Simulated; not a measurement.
# Sn on the K site in KBr: how the atoms around it move

Sn on the K site in KBr, a crystal with space group Fm3̄m: charge state +1, in a supercell of 64 atoms. The atoms were relaxed with LDA.

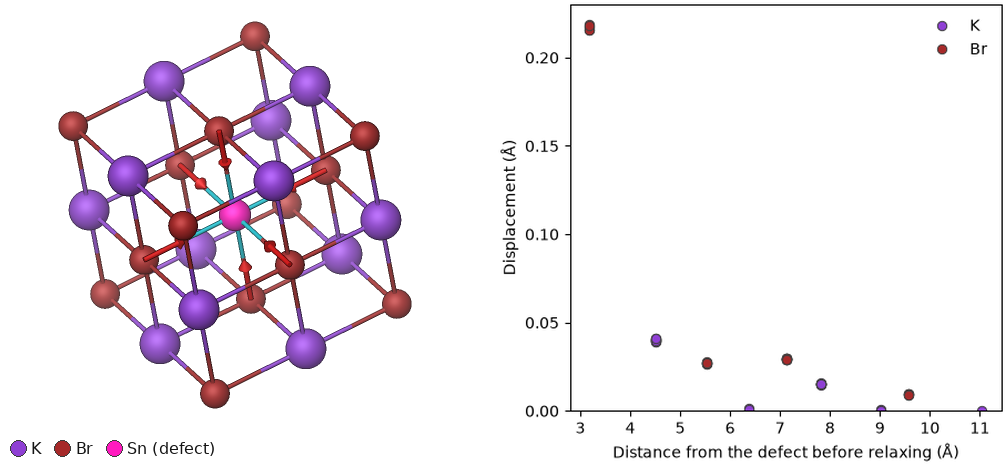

Left: the surroundings of the defect before relaxing, with arrows 7 times as long as the displacements. Right: how far each other atom moves.

The nearest neighbours of the Sn atom are six Br. Their distance from it shrinks from 3.19 to 2.97 Å on average. The largest displacement of another atom is 0.22 Å; beyond 6.4 Å, half the shortest distance between a defect and its periodic image, no atom moves by more than 0.03 Å.

Cost of the run (relaxation of atoms, LDA, K31SnBr32, 64 atoms, charge +1, k-mesh 1×1×1, cutoff 420 eV): 55 s of wall time on 4 threads of Arm Neoverse V2, shared host.
